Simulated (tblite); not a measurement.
# Run report: C$_{5}$H$_{14}$O$_{3}$Si$_{2}$, geometry relaxation (part 1 of 2)

System: C$_{5}$H$_{14}$O$_{3}$Si$_{2}$.
Method: GFN2-xTB geometry optimisation, gas phase (tblite 0.8.0).

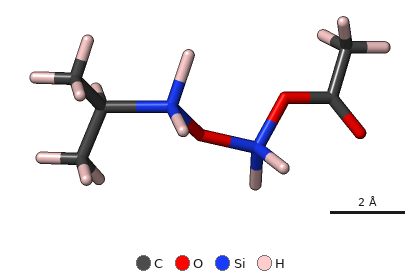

Figure 1. The starting structure (stick view, seen at a tilt).

The input:
```
{"job": {"xc": "GFN2-xTB", "basis": "xTB", "kind": "relax"}, "charge": 0, "multiplicity": 1}
C      4.711300     1.356400    -0.079100
C      4.080200    -0.002700    -0.045100
O      4.737700    -1.043300     0.094800
O      2.739800     0.100800    -0.163500
Si     1.741800    -1.226900    -0.145700
O      0.162100    -0.744100    -0.308200
Si    -1.005000    -0.007100     0.600000
C     -2.625200     0.224400    -0.360900
C     -3.698500     0.963600     0.439700
C     -3.211200    -1.102800    -0.886400
H      4.326700     1.959300     0.752600
H      4.471400     1.836300    -1.031600
H      5.783600     1.270900     0.026000
H      1.891400    -1.973700     1.115400
H      2.065000    -2.091400    -1.301600
H     -1.274200    -0.832500     1.820300
H     -0.512700     1.321300     1.047500
H     -2.378900     0.834100    -1.234300
H     -3.341700     1.949100     0.777900
H     -4.002100     0.403700     1.333800
H     -4.600100     1.143200    -0.168200
H     -3.482200    -1.773400    -0.069800
H     -2.479100    -1.617900    -1.515000
H     -4.111700    -0.927700    -1.492200
```

The first line tells a small driver script what to run in tblite; the rest is the geometry in Å.

Command:
```bash
OMP_NUM_THREADS=1 python <driver script> task.json out
```

What the program printed:
```
step      E/eV     max force
  0    -916.24965    3.206
  1    -916.32944    3.476
  2    -916.41007    0.537
  3    -916.43311    0.442
  4    -916.45324    0.391
  5    -916.46474    0.360
  6    -916.48088    0.341
  7    -916.49137    0.227
  8    -916.49922    0.201
  9    -916.50453    0.208
 10    -916.50930    0.203
 11    -916.51417    0.158
 12    -916.51941    0.159
 13    -916.52378    0.144
 14    -916.52690    0.109
 15    -916.52940    0.090
 16    -916.53168    0.103
 17    -916.53351    0.096
 18    -916.53483    0.103
 19    -916.53596    0.099
 20    -916.53730    0.082
 21    -916.53885    0.091
 22    -916.54025    0.088
 23    -916.54132    0.066
 24    -916.54226    0.081
 25    -916.54333    0.082
 26    -916.54455    0.075
 27    -916.54577    0.070
 28    -916.54687    0.066
 29    -916.54791    0.080
 30    -916.54897    0.078
 31    -916.55005    0.072
 32    -916.55116    0.082
 33    -916.55232    0.069
 34    -916.55341    0.074
 35    -916.55435    0.063
 36    -916.55523    0.061
 37    -916.55624    0.066
 38    -916.55753    0.084
 39    -916.55887    0.086
 40    -916.55995    0.061
 41    -916.56083    0.057
 42    -916.56172    0.079
 43    -916.56268    0.088
 44    -916.56354    0.070
 45    -916.56423    0.054
 46    -916.56486    0.062
 47    -916.56556    0.072
 48    -916.56625    0.062
 49    -916.56678    0.045
 50    -916.56723    0.041
 51    -916.56770    0.053
 52    -916.56822    0.058
 53    -916.56874    0.050
 54    -916.56925    0.052
 55    -916.56984    0.058
 56    -916.57062    0.074
 57    -916.57150    0.073
 58    -916.57221    0.049
 59    -916.57275    0.044
 60    -916.57329    0.054
 61    -916.57383    0.049
 62    -916.57427    0.038
 63    -916.57427    0.038
 64    -916.57444    0.030
 65    -916.57475    0.072
 66    -916.57491    0.057
 67    -916.57525    0.088
 68    -916.57552    0.063
 69    -916.57569    0.034
 70    -916.57589    0.050
 71    -916.57608    0.067
 72    -916.57624    0.048
 73    -916.57635    0.022
 74    -916.57644    0.032
 75    -916.57653    0.041
 76    -916.57660    0.031
 77    -916.57666    0.017
 78    -916.57672    0.023
 79    -916.57679    0.033
 80    -916.57686    0.029
 81    -916.57693    0.017
 82    -916.57699    0.018
 83    -916.57706    0.028
 84    -916.57712    0.027
 85    -916.57718    0.019
 86    -916.57725    0.021
 87    -916.57732    0.032
 88    -916.57740    0.033
 89    -916.57748    0.021
 90    -916.57755    0.017
 91    -916.57761    0.018
 92    -916.57768    0.024
 93    -916.57774    0.020
 94    -916.57779    0.014
 95    -916.57784    0.013
 96    -916.57789    0.019
 97    -916.57794    0.020
 98    -916.57801    0.022
 99    -916.57808    0.018
100    -916.57813    0.016
101    -916.57818    0.016
102    -916.57824    0.019
103    -916.57831    0.021
104    -916.57839    0.022
105    -916.57845    0.024
106    -916.57850    0.018
107    -916.57856    0.019
108    -916.57863    0.018
109    -916.57871    0.022
110    -916.57879    0.020
111    -916.57886    0.019
112    -916.57895    0.020
113    -916.57903    0.019
114    -916.57910    0.028
115    -916.57917    0.026
116    -916.57925    0.022
117    -916.57933    0.022
118    -916.57941    0.019
119    -916.57950    0.035
120    -916.57960    0.025
121    -916.57971    0.068
122    -916.57980    0.031
123    -916.57990    0.018
124    -916.57993    0.018
125    -916.58002    0.021
126    -916.58008    0.022
127    -916.58015    0.021
128    -916.58024    0.019
129    -916.58033    0.017
130    -916.58040    0.020
131    -916.58045    0.021
132    -916.58049    0.021
133    -916.58053    0.014
134    -916.58056    0.014
135    -916.58058    0.012
136    -916.58060    0.020
137    -916.58062    0.019
138    -916.58065    0.015
139    -916.58068    0.011
140    -916.58072    0.015
141    -916.58076    0.018
142    -916.58085    0.022
143    -916.58096    0.022
144    -916.58108    0.023
145    -916.58117    0.018
146    -916.58123    0.016
147    -916.58130    0.014
148    -916.58136    0.016
149    -916.58142    0.021
150    -916.58148    0.021
151    -916.58154    0.016
152    -916.58157    0.036
153    -916.58161    0.016
154    -916.58166    0.010
155    -916.58171    0.015
156    -916.58176    0.019
157    -916.58182    0.018
158    -916.58187    0.018
159    -916.58192    0.018
160    -916.58190    0.033
161    -916.58198    0.018
162    -916.58202    0.017
163    -916.58215    0.025
164    -916.58218    0.019
165    -916.58231    0.021
166    -916.58241    0.027
167    -916.58241    0.072
168    -916.58265    0.023
169    -916.58278    0.095
170    -916.58302    0.052
171    -916.58324    0.062
172    -916.58344    0.054
173    -916.58371    0.041
174    -916.58359    0.144
175    -916.58442    0.045
176    -916.58471    0.030
177    -916.58277    0.263
178    -916.58523    0.022
179    -916.58547    0.024
180    -916.58555    0.112
181    -916.58592    0.025
182    -916.58605    0.028
183    -916.58640    0.066
184    -916.58661    0.029
185    -916.58679    0.021
186    -916.58689    0.021
187    -916.58697    0.014
188    -916.58703    0.016
189    -916.58710    0.019
190    -916.58716    0.019
191    -916.58720    0.017
192    -916.58724    0.014
193    -916.58727    0.011
194    -916.58730    0.012
195    -916.58733    0.009
196    -916.58735    0.009
197    -916.58737    0.008
198    -916.58738    0.010
199    -916.58740    0.008
200    -916.58741    0.008
201    -916.58743    0.008
202    -916.58744    0.008
203    -916.58745    0.008
204    -916.58747    0.007
205    -916.58748    0.007
206    -916.58750    0.010
207    -916.58753    0.012
208    -916.58756    0.012
209    -916.58761    0.012
210    -916.58765    0.013
211    -916.58768    0.013
212    -916.58772    0.013
213    -916.58778    0.019
214    -916.58786    0.026
215    -916.58794    0.024
216    -916.58801    0.022
217    -916.58804    0.018
218    -916.58809    0.016
219    -916.58814    0.017
220    -916.58818    0.020
221    -916.58822    0.014
222    -916.58825    0.011
223    -916.58827    0.010
224    -916.58829    0.008
225    -916.58831    0.009
226    -916.58832    0.007
227    -916.58834    0.006
228    -916.58835    0.006
229    -916.58837    0.009
230    -916.58838    0.009
231    -916.58840    0.011
232    -916.58843    0.011
233    -916.58846    0.011
234    -916.58849    0.011
235    -916.58852    0.010
236    -916.58855    0.013
237    -916.58858    0.015
238    -916.58862    0.014
239    -916.58865    0.014
240    -916.58869    0.013
241    -916.58873    0.012
242    -916.58877    0.013
243    -916.58881    0.012
244    -916.58884    0.013
245    -916.58886    0.010
246    -916.58887    0.010
247    -916.58888    0.007
248    -916.58889    0.007
249    -916.58890    0.006
250    -916.58891    0.005
251    -916.58892    0.004
252    -916.58892    0.005
253    -916.58893    0.004
254    -916.58893    0.005
255    -916.58893    0.005
256    -916.58894    0.006
257    -916.58894    0.006
258    -916.58895    0.007
259    -916.58896    0.006
260    -916.58896    0.005
261    -916.58897    0.006
262    -916.58898    0.006
263    -916.58899    0.006
264    -916.58900    0.007
265    -916.58901    0.007
266    -916.58902    0.007
267    -916.58903    0.007
268    -916.58905    0.008
269    -916.58906    0.009
270    -916.58907    0.010
271    -916.58908    0.010
272    -916.58910    0.011
273    -916.58913    0.016
274    -916.58917    0.018
275    -916.58923    0.018
276    -916.58929    0.017
277    -916.58936    0.018
278    -916.58943    0.023
279    -916.58954    0.027
280    -916.58969    0.030
281    -916.58959    0.086
282    -916.58993    0.023
283    -916.59002    0.021
284    -916.59025    0.033
285    -916.59034    0.031
286    -916.59057    0.027
287    -916.59065    0.022
288    -916.59077    0.023
289    -916.59090    0.033
290    -916.59106    0.046
291    -916.59125    0.029
292    -916.59136    0.028
293    -916.59154    0.035
294    -916.59187    0.049
295    -916.59234    0.058
296    -916.59275    0.091
297    -916.59320    0.086
298    -916.59403    0.065
299    -916.59471    0.060
300    -916.59607    0.117
301    -916.59730    0.104
302    -916.59826    0.112
303    -916.59969    0.082
304    -916.60025    0.054
305    -916.60069    0.061
306    -916.60136    0.077
307    -916.60195    0.052
308    -916.60292    0.067
309    -916.60337    0.068
310    -916.60379    0.065
311    -916.60409    0.035
312    -916.60430    0.035
313    -916.60449    0.039
314    -916.60468    0.022
315    -916.60479    0.023
316    -916.60491    0.028
317    -916.60504    0.029
318    -916.60522    0.031
319    -916.60540    0.030
320    -916.60556    0.021
321    -916.60569    0.019
322    -916.60579    0.025
323    -916.60588    0.022
324    -916.60595    0.021
325    -916.60600    0.019
326    -916.60606    0.018
327    -916.60612    0.020
328    -916.60617    0.016
329    -916.60620    0.010
330    -916.60623    0.010
331    -916.60625    0.013
332    -916.60627    0.011
333    -916.60630    0.010
334    -916.60633    0.013
335    -916.60636    0.014
336    -916.60639    0.016
337    -916.60643    0.014
338    -916.60646    0.010
339    -916.60650    0.011
340    -916.60652    0.012
341    -916.60655    0.012
342    -916.60657    0.009
343    -916.60660    0.010
344    -916.60662    0.010
345    -916.60664    0.008
346    -916.60666    0.008
347    -916.60667    0.008
348    -916.60669    0.010
349    -916.60671    0.011
350    -916.60672    0.008
351    -916.60673    0.007
352    -916.60674    0.007
353    -916.60675    0.006
354    -916.60676    0.007
355    -916.60676    0.006
356    -916.60677    0.006
357    -916.60678    0.006
358    -916.60678    0.006
359    -916.60679    0.008
360    -916.60680    0.009
361    -916.60681    0.007
362    -916.60682    0.005
363    -916.60682    0.006
364    -916.60683    0.007
365    -916.60684    0.008
366    -916.60685    0.007
367    -916.60686    0.007
368    -916.60687    0.008
369    -916.60689    0.008
370    -916.60691    0.010
371    -916.60692    0.009
372    -916.60694    0.009
373    -916.60695    0.009
374    -916.60697    0.011
375    -916.60699    0.009
376    -916.60701    0.008
377    -916.60702    0.008
378    -916.60703    0.007
379    -916.60704    0.009
380    -916.60705    0.010
381    -916.60707    0.011
382    -916.60708    0.008
383    -916.60709    0.008
384    -916.60711    0.008
385    -916.60712    0.010
386    -916.60713    0.009
387    -916.60714    0.007
388    -916.60715    0.007
389    -916.60715    0.007
390    -916.60716    0.010
391    -916.60718    0.011
392    -916.60720    0.009
393    -916.60722    0.013
394    -916.60723    0.016
395    -916.60725    0.013
396    -916.60726    0.010
397    -916.60727    0.008
398    -916.60728    0.010
399    -916.60729    0.012
400    -916.60731    0.010
401    -916.60732    0.010
402    -916.60733    0.007
403    -916.60734    0.007
404    -916.60735    0.006
405    -916.60736    0.006
406    -916.60736    0.006
407    -916.60737    0.005
408    -916.60738    0.005
409    -916.60738    0.004
410    -916.60739    0.005
411    -916.60739    0.005
412    -916.60740    0.004
413    -916.60740    0.004
414    -916.60740    0.004
415    -916.60741    0.004
416    -916.60741    0.004
```

Trajectory as extended XYZ (Å, eV, eV/Å), 12 frames, from step=0 to step=416:
```
24
Properties=species:S:1:pos:R:3:forces:R:3 step=0 energy=-916.24965
C     4.7113    1.3564   -0.0791   -0.0340   0.2270   0.0570
C     4.0802   -0.0027   -0.0451    1.0650  -1.6040   0.3660
O     4.7377   -1.0433    0.0948   -2.2260   2.2680  -0.4200
O     2.7398    0.1008   -0.1635    0.6670  -0.8270   0.1480
Si    1.7418   -1.2269   -0.1457   -0.8010  -0.4920  -0.1730
O     0.1621   -0.7441   -0.3082    0.8950   0.0820   0.4570
Si   -1.0050   -0.0071    0.6000    0.2460  -0.0870   0.6500
C    -2.6252    0.2244   -0.3609   -0.3410  -0.4020  -0.3170
C    -3.6985    0.9636    0.4397   -0.0900   0.3960   0.2180
C    -3.2112   -1.1028   -0.8864    0.0990   0.0680  -0.1700
H     4.3267    1.9593    0.7526   -0.0300  -0.1010  -0.3270
H     4.4714    1.8363   -1.0316   -0.0290   0.0220   0.2430
H     5.7836    1.2709    0.0260    0.1980  -0.0530  -0.0320
H     1.8914   -1.9737    1.1154   -0.0470   0.3330  -0.1980
H     2.0650   -2.0914   -1.3016   -0.2630   0.4140   0.2190
H    -1.2742   -0.8325    1.8203    0.1870   0.1710  -0.4410
H    -0.5127    1.3213    1.0475   -0.0330  -0.2850  -0.1610
H    -2.3789    0.8341   -1.2343   -0.1440   0.0840  -0.1300
H    -3.3417    1.9491    0.7779   -0.0340  -0.3850  -0.1220
H    -4.0021    0.4037    1.3338    0.1620   0.0750  -0.3180
H    -4.6001    1.1432   -0.1682    0.3570  -0.1690   0.1580
H    -3.4822   -1.7734   -0.0698    0.0460   0.1480  -0.0180
H    -2.4791   -1.6179   -1.5150   -0.1070   0.0890   0.1160
H    -4.1117   -0.9277   -1.4922    0.2560   0.0260   0.1940
24
Properties=species:S:1:pos:R:3:forces:R:3 step=37 energy=-916.55624
C     4.6212    1.3328   -0.0826    0.0130   0.0160  -0.0020
C     3.9433   -0.0072   -0.0725   -0.0200  -0.0260   0.0210
O     4.5087   -1.0662   -0.0275    0.0300   0.0100  -0.0210
O     2.6201    0.0868   -0.1173   -0.0340   0.0170   0.0400
Si    1.6556   -1.2607   -0.1337    0.0030  -0.0250  -0.0150
O     0.1630   -0.6583   -0.1661    0.0420  -0.0050   0.0100
Si   -0.9992    0.0600    0.7193    0.0090  -0.0210  -0.0250
C    -2.5384    0.2252   -0.3857   -0.0190   0.0160  -0.0040
C    -3.6212    0.9658    0.3927   -0.0340   0.0250   0.0310
C    -3.0580   -1.1242   -0.8818    0.0100  -0.0130   0.0090
H     4.2378    1.9439    0.7296   -0.0230  -0.0040   0.0470
H     4.3976    1.8441   -1.0148   -0.0230  -0.0050  -0.0570
H     5.6928    1.2031    0.0176    0.0640   0.0010   0.0090
H     1.8581   -2.0230    1.0888    0.0270   0.0150  -0.0370
H     1.8385   -1.9494   -1.3992   -0.0490  -0.0120   0.0080
H    -1.2690   -0.8158    1.8614    0.0030  -0.0060   0.0320
H    -0.5247    1.3694    1.1744    0.0130  -0.0100  -0.0140
H    -2.2972    0.8270   -1.2683    0.0210   0.0090  -0.0140
H    -3.2598    1.9379    0.7165   -0.0120   0.0490  -0.0200
H    -3.9003    0.4089    1.2828   -0.0280  -0.0580   0.0120
H    -4.5153    1.1147   -0.2095   -0.0080  -0.0150  -0.0400
H    -3.3292   -1.7653   -0.0466   -0.0250   0.0120   0.0440
H    -2.2960   -1.6372   -1.4629    0.0280   0.0130  -0.0180
H    -3.9402   -0.9924   -1.5083    0.0130   0.0170   0.0030
24
Properties=species:S:1:pos:R:3:forces:R:3 step=75 energy=-916.57653
C     4.5738    1.3247   -0.0795   -0.0030  -0.0020  -0.0060
C     3.9287   -0.0325   -0.1323   -0.0180   0.0190  -0.0010
O     4.5193   -1.0720   -0.2418    0.0230  -0.0320  -0.0100
O     2.6048    0.0322   -0.0574   -0.0030  -0.0020   0.0010
Si    1.6273   -1.3032   -0.1399   -0.0010  -0.0020   0.0060
O     0.1497   -0.6907    0.0106   -0.0030   0.0020   0.0090
Si   -1.0069    0.1070    0.8326    0.0050   0.0070   0.0080
C    -2.4985    0.2525   -0.3438    0.0140   0.0040   0.0000
C    -3.6606    0.9722    0.3354    0.0050  -0.0060   0.0010
C    -2.9489   -1.1170   -0.8522    0.0020  -0.0020   0.0050
H     4.1651    1.8943    0.7508    0.0010  -0.0020   0.0080
H     4.3400    1.8542   -1.0008    0.0000   0.0160  -0.0070
H     5.6501    1.2229    0.0183    0.0030  -0.0030   0.0050
H     1.9243   -2.1861    0.9755    0.0050  -0.0060   0.0040
H     1.6831   -1.8724   -1.4753    0.0050   0.0030  -0.0080
H    -1.3193   -0.7091    2.0088    0.0000   0.0100   0.0020
H    -0.4910    1.4215    1.2204   -0.0090   0.0020   0.0030
H    -2.2058    0.8477   -1.2163   -0.0040   0.0000  -0.0110
H    -3.3656    1.9684    0.6557   -0.0010   0.0010  -0.0050
H    -3.9889    0.4207    1.2132   -0.0070  -0.0090   0.0030
H    -4.5073    1.0650   -0.3435    0.0000   0.0090   0.0010
H    -3.2860   -1.7384   -0.0253   -0.0140  -0.0030   0.0030
H    -2.1268   -1.6278   -1.3479   -0.0030   0.0000  -0.0090
H    -3.7723   -1.0140   -1.5586    0.0040  -0.0040  -0.0040
```

Timing: the GFN2-xTB geometry optimisation behind this (24 atoms in its input) took 5.3 s of wall time on one thread of Intel Xeon Platinum 8375C. The host was shared with other jobs, which can slow a run.
